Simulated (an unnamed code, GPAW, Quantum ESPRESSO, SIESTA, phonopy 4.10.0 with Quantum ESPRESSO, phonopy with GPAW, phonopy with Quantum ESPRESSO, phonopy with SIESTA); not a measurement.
# BaSi3 (Fm-3m): frozen phonons in the unit cell

Is this structure of BaSi3 (Fm-3m) stable at the zone centre, and do the programs agree?

Calculated with Quantum ESPRESSO 7.5; DFT PBE, plane waves, GBRV ultrasoft pseudopotentials (first level).

The structure was built from a prototype and need not be the compound's stable phase.

## (1) Set-up

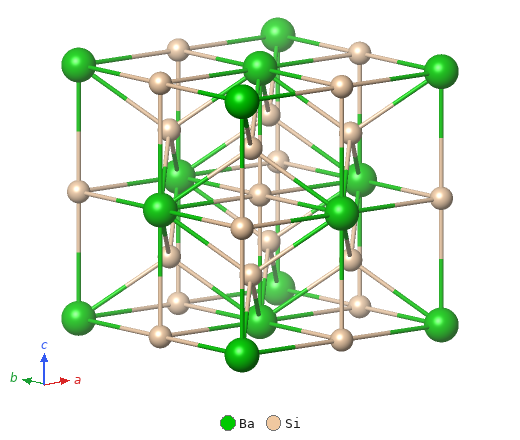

The cell as given, from a free direction (barium green, silicon light orange). This picture shows the conventional cell, with its axes. Some periodic images of atoms are drawn too.

## (2) A first look

A cheap run with smearing and empty bands tells whether the crystal has a gap, which sets the smearing width and the k meshes later on.

This step: DFT PBE, scalar-relativistic, plane waves, PAW; PAW set soft_1 (unnamed code).

The input, input.yaml:

```yaml
crystal:
  lattice:
    - [-3.72867901, 0.0, 3.72867901]
    - [0.0, 3.72867901, 3.72867901]
    - [-3.72867901, 3.72867901, 0.0]
  atoms:
    - { symbol: Ba, position: [0.0, 0.0, 0.0] }
    - { symbol: Si, position: [0.5, 0.5, 0.5] }
    - { symbol: Si, position: [0.75, 0.75, 0.75] }
    - { symbol: Si, position: [0.25, 0.25, 0.25] }
kpoints:
  mp_grid: { grid: [4, 4, 4] }
hamiltonian:
  xc: pbe
  pseudopotentials: { kind: paw, paw: { folder: soft_1 } }
scf:
  occupations: { method: gaussian, width: 0.1 }
output:
  forces: true
  stress: true
  eigenvalues: true
```

The run is started by

```
> dft run input.yaml --threads 4 --pin off --max-ram 9216MiB --backend cpu --events-out ev --progress --plain --runs-dir out
```

Numbers of over 12 decimals in the logs are rounded to 6 here.

The program printed:

```text
Engine: dft, aarch64-unknown-linux-gnu
Pseudopotentials: kind: paw
Pseudopotential: Ba, paw, valence charge 10, recommended cutoff 420 eV (normal), soft_1/Ba.paw
Pseudopotential: Si, paw, valence charge 4, recommended cutoff 420 eV (normal), soft_1/Si.paw
Functional definition: PBE
  parameter kappa = 0.804
  parameter beta = 0.066725
  exchange = pbe_x(kappa = kappa, mu = beta*pi^2/3)
  correlation = pbe_c(beta = beta)
Crystal: 4 atoms, lattice volume = 103.680 Å³
Basis set: ecut = 420 eV, 2085 PW (Γ), exchange–correlation on 72×72×72 points (8 copies of the dense FFT grid, shifted against one another)
Bands: 15, of which v1, the nominal top of the filled ones, is band 11 counted from 1 (10 counted from 0)
Symmetry: 48 space group operations
Space group: Fm-3m (ITA 225), of the structure as read, at distance tolerance 4.7e-5 Å
k-points: 8 of 64
[...]
E_smearing   = -0.020401  (= −TS)
  E_closure    = -0.000000  (closes the sum)
  Σ components = -7854.951490   (vs F -7854.951490, Δ=0.00e0)
--- Forces (eV/Å), atoms counted from 1 ---
  atom   1  Ba     0.00000000     0.00000000     0.00000000
  atom   2  Si    -0.00000000    -0.00000000    -0.00000000
  atom   3  Si    -0.00000000     0.00000000    -0.00000000
  atom   4  Si     0.00000000    -0.00000000     0.00000000
  max |Σ_I F_I| component: 5.55e-17 eV/Å
--- Stress (GPa, compression-positive) ---
       -4.115734       0.000000       0.000000
        0.000000      -4.115734      -0.000000
       -0.000000       0.000000      -4.115734
  P = ⅓ Tr σ = -4.1157 GPa (-41.157 kbar)
--- Band table (eV; the first three rows and the last of 8) ---
  k-point 0: bands = [... 7 lower, 4.9513, 4.9513, 4.9513, 6.2263, 6.2263, 6.2263, 8.8391, 8.8391]
  k-point 1: bands = [... 7 lower, 4.8406, 4.8406, 5.9250, 6.2777, 6.2777, 8.3547, 8.7569, 9.5444]
  k-point 2: bands = [... 7 lower, 4.5871, 4.5871, 6.2144, 7.0809, 7.0809, 8.5302, 8.5302, 8.8013]
  k-point 7: bands = [... 7 lower, 3.8046, 5.9379, 5.9379, 7.6088, 8.2523, 8.8007, 9.0215, 9.7131]
[key lines of the parts left out:]
SCF converged after 6 iterations
Free energy (F): -7854.951490 eV
Fermi energy:    7.360042 eV
```

It took 0.36 s on 4 threads of Arm Neoverse V2, shared host; peak memory 0.33 GiB; 1.1 s of CPU time.

Numbers from this step:

```yaml
pressure: -4.116 GPa
volume_per_atom: 25.92 Å³
gap_on_the_k_mesh: 0 eV
```

No gap opens on this mesh, so smearing is kept; the start stands at -4.1 GPa.

## (3) The level's own cell, Quantum ESPRESSO PBE

A level has its own equilibrium cell, which is sought here; levels that aren't relaxed below take the first one's cell. Plane waves with GBRV ultrasoft potentials: the basis doesn't move with the atoms and converges with the cutoff.

This step: DFT PBE, plane waves, GBRV ultrasoft pseudopotentials (Quantum ESPRESSO 7.5).

The input, relax.py:

```python
import os
import numpy as np
from ase.io import read, write
from ase.calculators.espresso import Espresso, EspressoProfile
from ase.constraints import FixSymmetry
from ase.optimize import BFGS
from ase.filters import FrechetCellFilter

def calculator(label):
    return Espresso(profile=EspressoProfile(command='mpirun -n 4 pw.x -nk 4', pseudo_dir=os.path.abspath('pseudo')), directory=label,
                    pseudopotentials={'Ba': 'Ba.upf', 'Si': 'Si.upf'}, kpts=(10, 10, 10),
                    input_data=dict(ecutwfc=54.0, ecutrho=324.0, occupations='smearing', smearing='fd', degauss=0.00735, conv_thr=1e-10,
                                    mixing_beta=0.7, electron_maxstep=200, tprnfor=True, tstress=True, disk_io='none'))

atoms = read('POSCAR')
atoms.set_constraint(FixSymmetry(atoms, symprec=1e-3))
atoms.calc = calculator('relax')
opt = BFGS(FrechetCellFilter(atoms), trajectory='relax.traj')
if not opt.run(fmax=0.002, steps=80):
    raise RuntimeError('relaxation not converged')
print('cell', atoms.cell.cellpar().round(4), 'volume per atom', round(atoms.get_volume() / len(atoms), 4))
```

The input, POSCAR:

```
Ba Si
 1.0000000000000000
    -3.7286790100000000    0.0000000000000000    3.7286790100000000
     0.0000000000000000    3.7286790100000000    3.7286790100000000
    -3.7286790100000000    3.7286790100000000    0.0000000000000000
 Ba  Si 
   1   3
Direct
 -0.0000000000000000  0.0000000000000000 -0.0000000000000000
  0.5000000000000000  0.5000000000000000  0.5000000000000000
  0.7500000000000000  0.7500000000000000  0.7500000000000000
  0.2500000000000000  0.2500000000000000  0.2500000000000000
```

The run is started by

```
> python relax.py
```

The program printed:

```text
[clock times left out]
Step          Energy          fmax
BFGS:    0    -1345.660026        0.659294
BFGS:    1    -1345.678139        0.625540
BFGS:    2    -1345.824197        0.096671
BFGS:    3    -1345.827246        0.011583
BFGS:    4    -1345.827282        0.000190
cell [ 5.0625  5.0625  5.0625 60.     60.     60.    ] volume per atom 22.9356
```

Step by step:

| step | energy less that of the first step (eV) | volume (Å³) |
| --- | --- | --- |
| 1 | 0.0000 | 103.68 |
| 2 | -0.0181 | 102.95 |
| 3 | -0.1642 | 90.32 |
| 4 | -0.1672 | 91.91 |
| 5 | -0.1673 | 91.74 |

```
conventional cell, symmetrised  before  after   change
                         a (Å)   7.457  7.159   -4.0 %
                         b (Å)   7.457  7.159   -4.0 %
                         c (Å)   7.457  7.159   -4.0 %
              volume (Å³/atom)   25.92  22.94  -11.5 %
```

The relaxed structure:

```
Ba Si
1.0
    -3.57970    0.00000    3.57970
     0.00000    3.57970    3.57970
    -3.57970    3.57970    0.00000
Ba Si
1 3
Direct
  0.00000 0.00000 0.00000
  0.50000 0.50000 0.50000
  0.75000 0.75000 0.75000
  0.25000 0.25000 0.25000
```

Worked out from the results:

| Property | Result |
| --- | --- |
| volume per atom | 22.94 Å³ |

The cutoff is raised for this step, since the stress converges more slowly than the forces and a low one would shrink the cell.

## (4) Displaced cells, Quantum ESPRESSO PBE (own cell)

At the zone centre all cells move alike, so single atoms of the unit cell are moved, by 0.02 Å along the few directions that symmetry leaves unlike.

The input, forces.py:

```python
import os
import numpy as np
from ase.io import read, write
from ase.calculators.espresso import Espresso, EspressoProfile
from glob import glob

def calculator(label):
    return Espresso(profile=EspressoProfile(command='mpirun -n 4 pw.x -nk 4', pseudo_dir=os.path.abspath('pseudo')), directory=label,
                    pseudopotentials={'Ba': 'Ba.upf', 'Si': 'Si.upf'}, kpts=(10, 10, 10),
                    input_data=dict(ecutwfc=40.0, ecutrho=240.0, occupations='smearing', smearing='fd', degauss=0.00735, conv_thr=1e-10,
                                    mixing_beta=0.7, electron_maxstep=200, tprnfor=True, tstress=False, disk_io='none'))

forces = []
for name in sorted(glob('POSCAR-*')):
    atoms = read(name, format='vasp')
    atoms.calc = calculator(name.replace('POSCAR', 'disp'))
    forces.append(atoms.get_forces())
    print(name, 'energy', round(atoms.get_potential_energy(), 6), 'eV  largest force', round(float(abs(forces[-1]).max()), 5), 'eV/A', flush=True)
np.save('forces.npy', np.array(forces))
```

The input, POSCAR:

```
Ba Si
 1.0000000000000000
    -3.5797005999999985    0.0000000000000000    3.5797005999999985
     0.0000000000000000    3.5797005999999976    3.5797005999999980
    -3.5797005999999985    3.5797005999999976    0.0000000000000000
 Ba  Si 
   1   3
Direct
 -0.0000000000000000  0.0000000000000000  0.0000000000000000
  0.5000000000000000  0.4999999999999999  0.5000000000000000
  0.7500000000000001  0.7499999999999999  0.7499999999999999
  0.2500000000000000  0.2500000000000000  0.2500000000000000
```

The input, displace.py:

```python
import phonopy
from phonopy.interface.calculator import read_crystal_structure, write_supercells_with_displacements

cell, info = read_crystal_structure('POSCAR', interface_mode='vasp')
ph = phonopy.Phonopy(cell, supercell_matrix=[1, 1, 1], primitive_matrix='P')
ph.generate_displacements(distance=0.02)
write_supercells_with_displacements('vasp', ph.supercell, ph.supercells_with_displacements)
ph.save('phonopy_disp.yaml')
print(len(ph.supercells_with_displacements), 'displaced supercells of', len(ph.supercell), 'atoms')
```

The run is started by

```
> python displace.py
> python forces.py
```

The program printed:

```text
POSCAR-001 energy -1345.82188 eV  largest force 0.09439 eV/A
POSCAR-002 energy -1345.823108 eV  largest force 0.01123 eV/A
POSCAR-003 energy -1345.822761 eV  largest force 0.04158 eV/A
```

The largest force components lie between 0.011 and 0.094 eV/Å. The forces are taken at 40 Ry, well under the cutoff of the relaxation, so they carry a larger basis error.

## (5) From forces to phonons, Quantum ESPRESSO PBE (own cell)

Forces over shifts give the constants, symmetry fills in the rest, and the drift of the forces is removed so that the acoustic modes vanish at Γ.

The input, phonons.py:

```python
import numpy as np
import phonopy

ph = phonopy.load('phonopy_disp.yaml', produce_fc=False, is_nac=False)
f = np.load('forces.npy')
ph.forces = f - f.mean(axis=1, keepdims=True)
ph.produce_force_constants()
ph.symmetrize_force_constants()
ph.run_qpoints([[0, 0, 0]])
print('THz', np.round(ph.qpoints.frequencies[0], 3))
ph.set_irreps([0, 0, 0], degeneracy_tolerance=0.05)
ph.show_irreps()
```

The run is started by

```
> python phonons.py
```

The program printed:

```text
THz [-0.    -0.     0.     2.225  2.225  2.225  3.87   3.87   3.87   6.
  6.     6.   ]

-------------------------------
  Irreducible representations
-------------------------------
q-point: [0. 0. 0.]
Point group: m-3m
Point group at q-point: m-3m

Original rotation matrices:

     1         2         3         4         5         6
 --------  --------  --------  --------  --------  --------
  1  0  0  -1  0  0   1  1  1  -1 -1 -1   0  1  0   0 -1  0
  0  1  0   0 -1  0   0  0 -1   0  0  1   1  0  0  -1  0  0
  0  0  1   0  0 -1  -1  0  0   1  0  0  -1 -1 -1   1  1  1

     7         8         9        10        11        12
 --------  --------  --------  --------  --------  --------
  0  0 -1   0  0  1   0  0  1   0  0 -1  -1  0  0   1  0  0
  1  1  1  -1 -1 -1  -1 -1 -1   1  1  1   0 -1  0   0  1  0
  0 -1  0   0  1  0   1  0  0  -1  0  0   1  1  1  -1 -1 -1

    13        14        15        16        17        18
 --------  --------  --------  --------  --------  --------
 -1 -1 -1   1  1  1   0 -1  0   0  1  0   0  0  1   0  0 -1
  0  0  1   0  0 -1  -1  0  0   1  0  0   0  1  0   0 -1  0
  0  1  0   0 -1  0   0  0 -1   0  0  1  -1 -1 -1   1  1  1

    19        20        21        22        23        24
 --------  --------  --------  --------  --------  --------
 -1  0  0   1  0  0  -1 -1 -1   1  1  1   0 -1  0   0  1  0
  0  0 -1   0  0  1   1  0  0  -1  0  0   1  1  1  -1 -1 -1
  0 -1  0   0  1  0   0  0  1   0  0 -1  -1  0  0   1  0  0

    25        26        27        28        29        30
 --------  --------  --------  --------  --------  --------
  1  0  0  -1  0  0   1  1  1  -1 -1 -1   0  1  0   0 -1  0
 -1 -1 -1   1  1  1   0 -1  0   0  1  0   0  0  1   0  0 -1
  0  1  0   0 -1  0   0  0 -1   0  0  1   1  0  0  -1  0  0

    31        32        33        34        35        36
 --------  --------  --------  --------  --------  --------
  0  0 -1   0  0  1  -1 -1 -1   1  1  1   0 -1  0   0  1  0
[...]
37        38        39        40        41        42
 --------  --------  --------  --------  --------  --------
[...]
43        44        45        46        47        48
 --------  --------  --------  --------  --------  --------
[...]
Transformation matrix:

-0.500  0.000 -0.500
 0.000  0.500  0.500
 0.500  0.500  0.000

Rotation matrices after transformation matrix:

     E         i        C4        S4       C4^2       sgh
 --------  --------  --------  --------  --------  --------
[...]
C4        S4       C4^2       sgh       C2        sgd
 --------  --------  --------  --------  --------  --------
[...]
C4^2       sgh       C2        sgd       C3        S6
 --------  --------  --------  --------  --------  --------
[...]
C2        sgd       C3        S6        C4        S4
 --------  --------  --------  --------  --------  --------
[...]
C3        S6        C2        sgd       C3        S6
 --------  --------  --------  --------  --------  --------
[...]
C4        S4        C3        S6        C4        S4
 --------  --------  --------  --------  --------  --------
[...]
0  1  0   0 -1  0   0  0  1   0  0 -1   0  0  1   0  0 -1
  1  0  0  -1  0  0   1  0  0  -1  0  0   0 -1  0   0  1  0

    C3        S6        C2        sgd       C3        S6
 --------  --------  --------  --------  --------  --------
  0 -1  0   0  1  0  -1  0  0   1  0  0   0 -1  0   0  1  0
  0  0  1   0  0 -1   0  0  1   0  0 -1   0  0 -1   0  0  1
 -1  0  0   1  0  0   0  1  0   0 -1  0   1  0  0  -1  0  0

    C2        sgd       C3        S6        C4        S4
 --------  --------  --------  --------  --------  --------
 -1  0  0   1  0  0   0  1  0   0 -1  0   1  0  0  -1  0  0
  0  0 -1   0  0  1   0  0 -1   0  0  1   0  0 -1   0  0  1
  0 -1  0   0  1  0  -1  0  0   1  0  0   0  1  0   0 -1  0

Character table:

  1 (  -0.000): T1u
    ( 3,   0.0) ( 3, 180.0) ( 1,   0.0) ( 1, 180.0) ( 1, 180.0) ( 1,   0.0)
    ( 1,   0.0) ( 1, 180.0) ( 1, 180.0) ( 1,   0.0) ( 1, 180.0) ( 1,   0.0)
    ( 1, 180.0) ( 1,   0.0) ( 1, 180.0) ( 1,   0.0) ( 0,   0.0) ( 0,   0.0)
    ( 1, 180.0) ( 1,   0.0) ( 0,   0.0) ( 0,   0.0) ( 1,   0.0) ( 1, 180.0)
    ( 0,   0.0) ( 0,   0.0) ( 1, 180.0) ( 1,   0.0) ( 0,   0.0) ( 0,   0.0)
    ( 1,   0.0) ( 1, 180.0) ( 0,   0.0) ( 0,   0.0) ( 1,   0.0) ( 1, 180.0)
    ( 0,   0.0) ( 0,   0.0) ( 1, 180.0) ( 1,   0.0) ( 0,   0.0) ( 0,   0.0)
    ( 1, 180.0) ( 1,   0.0) ( 0,   0.0) ( 0,   0.0) ( 1,   0.0) ( 1, 180.0)

  4 (   2.225): T1u
    ( 3,   0.0) ( 3, 180.0) ( 1,   0.0) ( 1, 180.0) ( 1, 180.0) ( 1,   0.0)
    ( 1,   0.0) ( 1, 180.0) ( 1, 180.0) ( 1,   0.0) ( 1, 180.0) ( 1,   0.0)
    ( 1, 180.0) ( 1,   0.0) ( 1, 180.0) ( 1,   0.0) ( 0,   0.0) ( 0,   0.0)
    ( 1, 180.0) ( 1,   0.0) ( 0,   0.0) ( 0,   0.0) ( 1,   0.0) ( 1, 180.0)
    ( 0,   0.0) ( 0,   0.0) ( 1, 180.0) ( 1,   0.0) ( 0,   0.0) ( 0,   0.0)
    ( 1,   0.0) ( 1, 180.0) ( 0,   0.0) ( 0,   0.0) ( 1,   0.0) ( 1, 180.0)
    ( 0,   0.0) ( 0,   0.0) ( 1, 180.0) ( 1,   0.0) ( 0,   0.0) ( 0,   0.0)
    ( 1, 180.0) ( 1,   0.0) ( 0,   0.0) ( 0,   0.0) ( 1,   0.0) ( 1, 180.0)

  7 (   3.870): T2g
[...]
10 (   6.000): T1u
    ( 3,   0.0) ( 3, 180.0) ( 1,   0.0) ( 1, 180.0) ( 1, 180.0) ( 1,   0.0)
    ( 1,   0.0) ( 1, 180.0) ( 1, 180.0) ( 1,   0.0) ( 1, 180.0) ( 1,   0.0)
    ( 1, 180.0) ( 1,   0.0) ( 1, 180.0) ( 1,   0.0) ( 0,   0.0) ( 0,   0.0)
    ( 1, 180.0) ( 1,   0.0) ( 0,   0.0) ( 0,   0.0) ( 1,   0.0) ( 1, 180.0)
    ( 0,   0.0) ( 0,   0.0) ( 1, 180.0) ( 1,   0.0) ( 0,   0.0) ( 0,   0.0)
    ( 1,   0.0) ( 1, 180.0) ( 0,   0.0) ( 0,   0.0) ( 1,   0.0) ( 1, 180.0)
    ( 0,   0.0) ( 0,   0.0) ( 1, 180.0) ( 1,   0.0) ( 0,   0.0) ( 0,   0.0)
    ( 1, 180.0) ( 1,   0.0) ( 0,   0.0) ( 0,   0.0) ( 1,   0.0) ( 1, 180.0)
```

Numbers from this step:

- highest optical zone-centre mode (no LO-TO term): 200.1 cm⁻¹
- lowest optical zone-centre mode: 74.22 cm⁻¹

No LO-TO term; unit eigenvectors of the mass-weighted matrix. Modes at Γ, with each element's share of the kinetic energy:

```
mode  frequency (cm⁻¹)  symmetry  Ba %  Si %
   1               0.0       T1u    62    38
   2               0.0       T1u    62    38
   3               0.0       T1u    62    38
   4              74.2       T1u     6    94
   5              74.2       T1u     6    94
   6              74.2       T1u     6    94
   7             129.1       T2g     0   100
   8             129.1       T2g     0   100
   9             129.1       T2g     0   100
  10             200.1       T1u    32    68
  11             200.1       T1u    32    68
  12             200.1       T1u    32    68
```

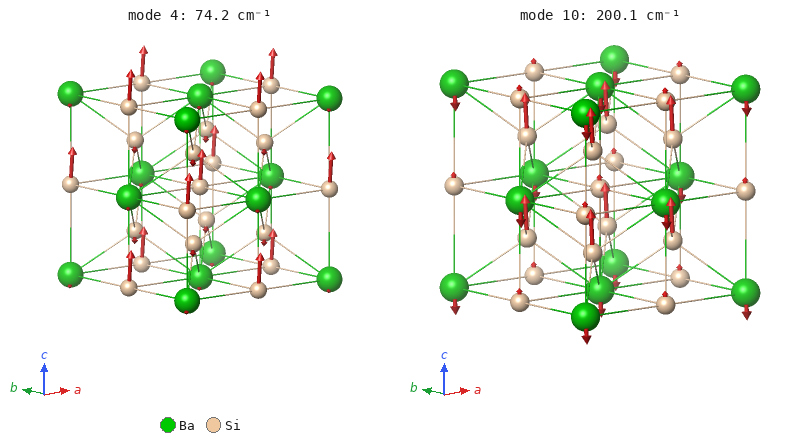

Displacement patterns of modes 4 and 10 at Γ; arrows are exaggerated. Some periodic images of atoms are drawn too.

The lowest optical mode at Γ lies at 74 cm⁻¹.

## (6) Forces on displaced atoms, GPAW PBE

Plane waves don't move with the atoms and converge with the cutoff; the PAW setups add fixed atomic parts.

This step: DFT PBE, scalar-relativistic, plane waves, GPAW PAW setups (GPAW 26.7.0).

The input, forces.py:

```python
import os
import numpy as np
from ase.io import read, write
from gpaw import GPAW, PW, FermiDirac
from glob import glob
from ase.parallel import parprint, world

def calculator(label):
    return GPAW(mode=PW(600), xc='PBE', kpts={'size': (10, 10, 10), 'gamma': True}, occupations=FermiDirac(0.1),
                convergence={'forces': 1e-4, 'density': 1e-7}, maxiter=200, txt=label + '.txt')

forces = []
for name in sorted(glob('POSCAR-*')):
    atoms = read(name, format='vasp')
    atoms.calc = calculator(name.replace('POSCAR', 'disp'))
    forces.append(atoms.get_forces())
    parprint(name, 'energy', round(atoms.get_potential_energy(), 6), 'eV  largest force', round(float(abs(forces[-1]).max()), 5), 'eV/A', flush=True)
if world.rank == 0:
    np.save('forces.npy', np.array(forces))
```

POSCAR is that of step 4.

displace.py is that of step 4.

The run is started by

```
> python displace.py
> mpirun -n 4 gpaw python forces.py
```

The program printed:

```text
POSCAR-001 energy -15.91611 eV  largest force 0.09693 eV/A
POSCAR-002 energy -15.91738 eV  largest force 0.01177 eV/A
POSCAR-003 energy -15.917013 eV  largest force 0.04258 eV/A
```

Numbers from this step:

- net force left over, by displaced cell: 0, 0, 0 eV/Å

The largest force components lie between 0.012 and 0.097 eV/Å.

(Part 1 of 3 ends here.)

[Host names and launcher messages were left out of these logs when they were recorded.]

[Logs are printed without paths, hosts, clocks, repeated set-up lines and the standing remarks that a program may print on its own settings, such as how far it seeks lower states.]

[Hosts, paths, dates, database ids (printed as entryN), source tags and the programs' standing remarks are cut or masked in the printed files.]
